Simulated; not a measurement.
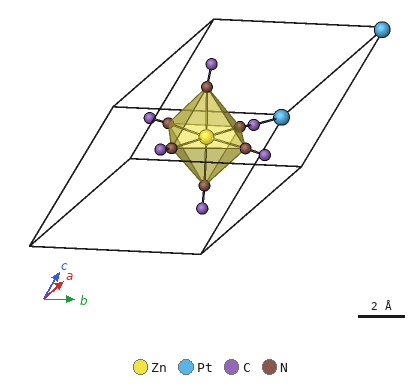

**Figure 1.** The starting structure (polyhedral view of the cell of the calculation, set on other vectors, seen at an oblique angle; polyhedra are completed across the faces of the cell).

**Run report: ZnPtC6N6 (charge +1), molecular dynamics (part 1 of 3)**

System: ZnPtC6N6 (14 atoms in the cell, total charge +1).
Method: DFT, PBEsol, plane waves, norm-conserving potentials, no spin polarisation.

The structure is a deliberately distorted cell. The run did not end well.

**The program's output**
```
Warning: md: disabling space-group detection — thermal motion breaks the input geometry's symmetry, so no spatial operation reduces the k-mesh or symmetrises the density; time reversal is kept, so that k and −k are solved as one point where they differ and the mesh holds both, and exact exchange and, on two spinor components, a DFT+U term hold to it where the run has them: on two components no moment then forms, and a state that bears one, which a typed moment (crystal.atoms[].spin; refused beside efield: under a hybrid functional) reaches, can lie lower, under hf by electronvolts; crystal.symmetry.detect: false (a key that needs symmetry detection or time reversal refuses this as the deck is read) with time_reversal: false beside it drops time reversal too
Warning: basis.ecutwfc = 420 eV is below the records' recommended 1142.878222 eV, and the density's cutoff is lower with it unless basis.ecutrho_ratio is high enough to keep the records' density cutoff: compare with a run at a higher cutoff
Engine: dft, aarch64-unknown-linux-gnu
Pseudopotentials: kind: nc
Pseudopotential: Zn, nc, valence charge 20, recommended cutoff 1142.878222 eV (normal), Zn.nc.paw (PseudoDojo's, or run here from an input of PseudoDojo's; its table is named by hamiltonian.pseudopotentials.accuracy)
Pseudopotential: Pt, nc, valence charge 18, recommended cutoff 1142.878222 eV (normal), Pt.nc.paw (PseudoDojo's, or run here from an input of PseudoDojo's; its table is named by hamiltonian.pseudopotentials.accuracy)
Pseudopotential: C, nc, valence charge 4, recommended cutoff 1115.666836 eV (normal), C.nc.paw (PseudoDojo's, or run here from an input of PseudoDojo's; its table is named by hamiltonian.pseudopotentials.accuracy)
Pseudopotential: N, nc, valence charge 5, recommended cutoff 1142.878222 eV (normal), N.nc.paw (PseudoDojo's, or run here from an input of PseudoDojo's; its table is named by hamiltonian.pseudopotentials.accuracy)
Functional definition: PBEsol
  exchange = pbesol_x
  correlation = pbesol_c
Crystal: 14 atoms, lattice volume = 317.422 Å³
Basis set: ecut = 420 eV, 6195 PW (Γ), exchange–correlation on 108×108×108 points (8 copies of the dense FFT grid, shifted against one another)
Bands: 60, of which v1, the nominal top of the filled ones, is band 46 counted from 1 (45 counted from 0)
Symmetry: 1 space group operations
k-points: 14 of 27 (time reversal used)
Non-local potential: Zn, projectors of the file, l = 0: 2, l = 1: 2, l = 2: 2
Non-local potential: Pt, projectors of the file, l = 0: 2, l = 1: 2, l = 2: 2, l = 3: 2
Non-local potential: C, projectors of the file, l = 0: 2, l = 1: 2
Non-local potential: N, projectors of the file, l = 0: 2, l = 1: 2
Initial density: superposition of atomic densities (chi_scale 0.1, normalization cell, long waves kept (reshape's long-wave potential 0.15 eV rms))
Initial wavefunctions: pseudopotential atomic-orbital guess
Functional: x = pbesol(κ = 0.804, μ = 0.12345679012345678), c = pbesol(β = 0.046)
iter 1 solved again at ethr=6.61e-2 eV; its pass at ethr=1.00e-1 eV (dr2=6.02e1 eV) is discarded
SCF iter   1: F=—  HF=-11722.907176 eV  |F-HF|=—  |Δ(HF+E_count)|=         —  Δρ=2.39e-1  dr2=6.03e1  ethr=6.61e-2  ⟨swp⟩=2.0  Hψ=4494  notcnv=0
preconditioner: auto → LDOS  [insulator: Δε(μ)=3.859 eV  Ē_g=12.851 eV  σ=0.150 eV  W_gap=0.55  n_scr=58 (ndim 8)  ℏωp=18.0 eV  f_vac=0.351  D(μ)=11.15/eV (n_scr^D=76)  ε∞_Penn≈3.0  β→1.0]
SCF iter   2: F=—  HF=-11702.864786 eV  |F-HF|=—  |Δ(HF+E_count)|=    2.00e1  Δρ=8.76e-2  dr2=2.16e1  ethr=6.61e-2  ⟨swp⟩=4.6  Hψ=2367  notcnv=0  defer=6
iter 3 solved again at ethr=9.89e-4 eV; its pass at ethr=2.37e-2 eV (dr2=9.00e-1 eV) is discarded
SCF iter   3: F=—  HF=-11695.694999 eV  |F-HF|=—  |Δ(HF+E_count)|=    7.17e0  Δρ=1.40e-2  dr2=9.29e-1  ethr=9.89e-4  ⟨swp⟩=5.6  Hψ=3718  notcnv=0  defer=15
SCF iter   4: F=—  HF=-11695.532421 eV  |F-HF|=—  |Δ(HF+E_count)|=   1.63e-1  Δρ=2.51e-3  dr2=3.76e-2  ethr=9.89e-4  ⟨swp⟩=4.6  Hψ=1759  notcnv=0  defer=5
SCF iter   5: F=—  HF=-11695.528720 eV  |F-HF|=—  |Δ(HF+E_count)|=   3.70e-3  Δρ=8.83e-4  dr2=4.13e-3  ethr=4.14e-5  ⟨swp⟩=2.2  Hψ=1534  notcnv=0  defer=4
SCF iter   6: F=—  HF=-11695.528141 eV  |F-HF|=—  |Δ(HF+E_count)|=   5.79e-4  Δρ=6.97e-5  dr2=2.14e-5  ethr=4.53e-6  ⟨swp⟩=2.1  Hψ=1498  notcnv=0  defer=2
SCF iter   7: F=—  HF=-11695.528139 eV  |F-HF|=—  |Δ(HF+E_count)|=   1.47e-6  Δρ=1.67e-5  dr2=1.13e-6  ethr=2.35e-8  ⟨swp⟩=4.0  Hψ=1900  notcnv=0  defer=1
SCF iter   8: F=—  HF=-11695.528139 eV  |F-HF|=—  |Δ(HF+E_count)|=   1.66e-7  Δρ=2.75e-6  dr2=3.62e-8  ethr=1.24e-9  ⟨swp⟩=3.0  Hψ=1565  notcnv=0
Mixer restart at iter 8: flushing history
iteration 9: the input's own smearing fills from here on; a Gaussian of 0.15 eV has filled iterations ahead of it
SCF iter   9: F=—  HF=-11695.458806 eV  |F-HF|=—  |Δ(HF+E_count)|=         —  Δρ=1.00e-3  dr2=3.46e-3  ethr=3.98e-11  ⟨swp⟩=3.0  Hψ=1709  notcnv=0
SCF iter  10: F=—  HF=-11695.458139 eV  |F-HF|=—  |Δ(HF+E_count)|=   6.67e-4  S|Δr|=    0.00e0  Δρ=4.86e-4  dr2=1.01e-3  ethr=3.98e-11  ⟨swp⟩=6.9  Hψ=3854  notcnv=0
SCF iter  11: F=—  HF=-11695.458105 eV  |F-HF|=—  |Δ(HF+E_count)|=   3.43e-5  S|Δr|=    0.00e0  Δρ=2.72e-4  dr2=2.71e-4  ethr=3.98e-11  ⟨swp⟩=6.0  Hψ=3623  notcnv=0
SCF iter  12: F=—  HF=-11695.458097 eV  |F-HF|=—  |Δ(HF+E_count)|=   7.68e-6  S|Δr|=    0.00e0  Δρ=1.19e-4  dr2=5.73e-5  ethr=3.98e-11  ⟨swp⟩=6.0  Hψ=3488  notcnv=0
SCF iter  13: F=—  HF=-11695.458096 eV  |F-HF|=—  |Δ(HF+E_count)|=   1.34e-6  S|Δr|=    0.00e0  Δρ=5.51e-5  dr2=1.54e-5  ethr=3.98e-11  ⟨swp⟩=5.3  Hψ=3016  notcnv=0
SCF iter  14: F=—  HF=-11695.458096 eV  |F-HF|=—  |Δ(HF+E_count)|=   5.40e-7  S|Δr|=    0.00e0  Δρ=2.12e-5  dr2=1.79e-6  ethr=3.98e-11  ⟨swp⟩=5.0  Hψ=2757  notcnv=0
SCF iter  15: F=—  HF=-11695.458096 eV  |F-HF|=—  |Δ(HF+E_count)|=   7.44e-8  S|Δr|=    0.00e0  Δρ=1.13e-5  dr2=5.70e-7  ethr=3.98e-11  ⟨swp⟩=3.9  Hψ=2088  notcnv=0
SCF iter  16: F=—  HF=-11695.458096 eV  |F-HF|=—  |Δ(HF+E_count)|=   1.03e-8  S|Δr|=    0.00e0  Δρ=6.40e-6  dr2=2.48e-7  ethr=3.98e-11  ⟨swp⟩=3.0  Hψ=1845  notcnv=0
SCF iter  17: F=—  HF=-11695.458096 eV  |F-HF|=—  |Δ(HF+E_count)|=   7.57e-9  S|Δr|=    0.00e0  Δρ=3.07e-6  dr2=6.58e-8  ethr=3.98e-11  ⟨swp⟩=3.1  Hψ=1793  notcnv=0
SCF iter  18: F=—  HF=-11695.458096 eV  |F-HF|=—  |Δ(HF+E_count)|=   2.40e-9  S|Δr|=    0.00e0  Δρ=1.94e-6  dr2=2.27e-8  ethr=3.98e-11  ⟨swp⟩=2.0  Hψ=1486  notcnv=0
SCF iter  19: F=-11695.458096 eV  HF=-11695.458096 eV  |F-HF|=3.30e-9  |Δ(HF+E_count)|=  1.02e-10  S|Δr|=    0.00e0  Δρ=1.04e-6  dr2=5.54e-9  ethr=2.49e-11  ⟨swp⟩=2.0  Hψ=1485  notcnv=0
SCF 1 converged in 19 iterations: F = -11695.458096 eV  dr2 = 5.54e-9
  Residual-converged pass: ⟨swp⟩=3.9  Hψ=1776  notcnv=0  max |occ|·‖R‖ = 2.4e-6 eV (tolerance 2.5e-6 eV)  dr2=5.63e-9  max |Δocc| = 3.4e-12
NSCF: frozen V_eff on 14 k-points
md step     0: t =     0.00 fs  T =  2000.0 K  F+E_penalty+E_count = -11695.45809636 eV  E_kin = 3.360760 eV  conserved = -11692.09733639 eV  (19 SCF iters)
Initial density: handed on by an earlier stage of this run
Initial wavefunctions: those handed on with the density
iter 1 solved again at ethr=1.37e-3 eV; its pass at ethr=1.00e-1 eV (dr2=1.24e0 eV) is discarded
SCF iter   1: F=—  HF=-11698.535759 eV  |F-HF|=—  |Δ(HF+E_count)|=         —  Δρ=1.93e-2  dr2=1.26e0  ethr=1.37e-3  ⟨swp⟩=7.1  Hψ=4058  notcnv=0
preconditioner: auto → LDOS  [metal: Δε(μ)=0.021 eV  Ē_g=11.951 eV  σ=0.150 eV  W_gap=0.10  n_scr=58 (ndim 8)  ℏωp=18.0 eV  f_vac=0.417  D(μ)=11.45/eV (n_scr^D=84)  β→1.0]
SCF iter   2: F=—  HF=-11698.344794 eV  |F-HF|=—  |Δ(HF+E_count)|=   1.91e-1  S|Δr|=    0.00e0  Δρ=7.47e-3  dr2=3.28e-1  ethr=1.37e-3  ⟨swp⟩=3.1  Hψ=1664  notcnv=0  defer=1
SCF iter   3: F=—  HF=-11698.338646 eV  |F-HF|=—  |Δ(HF+E_count)|=   6.15e-3  S|Δr|=    0.00e0  Δρ=4.36e-3  dr2=1.26e-1  ethr=3.60e-4  ⟨swp⟩=3.3  Hψ=1637  notcnv=0  defer=4
SCF iter   4: F=—  HF=-11698.331844 eV  |F-HF|=—  |Δ(HF+E_count)|=   6.80e-3  S|Δr|=    0.00e0  Δρ=2.37e-3  dr2=3.55e-2  ethr=1.39e-4  ⟨swp⟩=3.0  Hψ=1528  notcnv=0  defer=8
SCF iter   5: F=—  HF=-11698.328115 eV  |F-HF|=—  |Δ(HF+E_count)|=   3.73e-3  S|Δr|=    0.00e0  Δρ=1.27e-3  dr2=8.96e-3  ethr=3.90e-5  ⟨swp⟩=3.1  Hψ=1549  notcnv=0  defer=5
SCF iter   6: F=—  HF=-11698.327378 eV  |F-HF|=—  |Δ(HF+E_count)|=   7.37e-4  S|Δr|=    0.00e0  Δρ=6.97e-4  dr2=2.82e-3  ethr=9.85e-6  ⟨swp⟩=2.3  Hψ=1504  notcnv=0  defer=2
SCF iter   7: F=—  HF=-11698.327251 eV  |F-HF|=—  |Δ(HF+E_count)|=   1.27e-4  S|Δr|=    0.00e0  Δρ=4.46e-4  dr2=1.42e-3  ethr=3.10e-6  ⟨swp⟩=2.1  Hψ=1489  notcnv=0  defer=2
SCF iter   8: F=—  HF=-11698.327180 eV  |F-HF|=—  |Δ(HF+E_count)|=   7.08e-5  S|Δr|=    0.00e0  Δρ=2.37e-4  dr2=3.59e-4  ethr=1.56e-6  ⟨swp⟩=2.1  Hψ=1492  notcnv=0  defer=2
SCF iter   9: F=—  HF=-11698.327173 eV  |F-HF|=—  |Δ(HF+E_count)|=   7.63e-6  S|Δr|=    0.00e0  Δρ=1.07e-4  dr2=5.20e-5  ethr=3.94e-7  ⟨swp⟩=2.6  Hψ=1499  notcnv=0  defer=2
SCF iter  10: F=—  HF=-11698.327176 eV  |F-HF|=—  |Δ(HF+E_count)|=   3.14e-6  S|Δr|=    0.00e0  Δρ=5.52e-5  dr2=1.19e-5  ethr=5.72e-8  ⟨swp⟩=3.9  Hψ=1584  notcnv=0  defer=2
SCF iter  11: F=—  HF=-11698.327178 eV  |F-HF|=—  |Δ(HF+E_count)|=   2.43e-6  S|Δr|=    0.00e0  Δρ=2.50e-5  dr2=2.27e-6  ethr=1.31e-8  ⟨swp⟩=2.9  Hψ=1539  notcnv=0  defer=1
SCF iter  12: F=—  HF=-11698.327179 eV  |F-HF|=—  |Δ(HF+E_count)|=   6.81e-7  S|Δr|=    0.00e0  Δρ=1.05e-5  dr2=4.62e-7  ethr=2.49e-9  ⟨swp⟩=2.8  Hψ=1507  notcnv=0  defer=1
SCF iter  13: F=—  HF=-11698.327179 eV  |F-HF|=—  |Δ(HF+E_count)|=   1.33e-7  S|Δr|=    0.00e0  Δρ=4.68e-6  dr2=9.15e-8  ethr=5.08e-10  ⟨swp⟩=3.1  Hψ=1567  notcnv=0  defer=1
SCF iter  14: F=—  HF=-11698.327179 eV  |F-HF|=—  |Δ(HF+E_count)|=   9.59e-9  S|Δr|=    0.00e0  Δρ=1.90e-6  dr2=1.56e-8  ethr=1.01e-10  ⟨swp⟩=2.9  Hψ=1525  notcnv=0  defer=1
SCF iter  15: F=-11698.327179 eV  HF=-11698.327179 eV  |F-HF|=9.40e-10  |Δ(HF+E_count)|=   1.41e-9  S|Δr|=    0.00e0  Δρ=7.20e-7  dr2=1.81e-9  ethr=1.71e-11  ⟨swp⟩=2.9  Hψ=1589  notcnv=0
SCF 2 converged in 15 iterations: F = -11698.327179 eV  dr2 = 1.81e-9
  Residual-converged pass: ⟨swp⟩=3.2  Hψ=1911  notcnv=0  max |occ|·‖R‖ = 2.3e-6 eV (tolerance 2.5e-6 eV)  dr2=1.75e-9  max |Δocc| = 1.0e-11
md step     1: t =     1.50 fs  T =  3440.2 K  F+E_penalty+E_count = -11698.32717896 eV  E_kin = 5.780834 eV  conserved = -11692.54611069 eV  (15 SCF iters)
iter 1 solved again at ethr=3.29e-3 eV; its pass at ethr=1.00e-1 eV (dr2=2.99e0 eV) is discarded
```

Timing: the run behind this (14 atoms in its input) lasted 8.1 min of wall time on 2 threads (processor not recorded). Launch command: `dft run input.yaml --threads 2 --pin off --max-ram 2560MiB --backend cpu --events-out ev --progress --plain --runs-dir out`. The program was a development build.
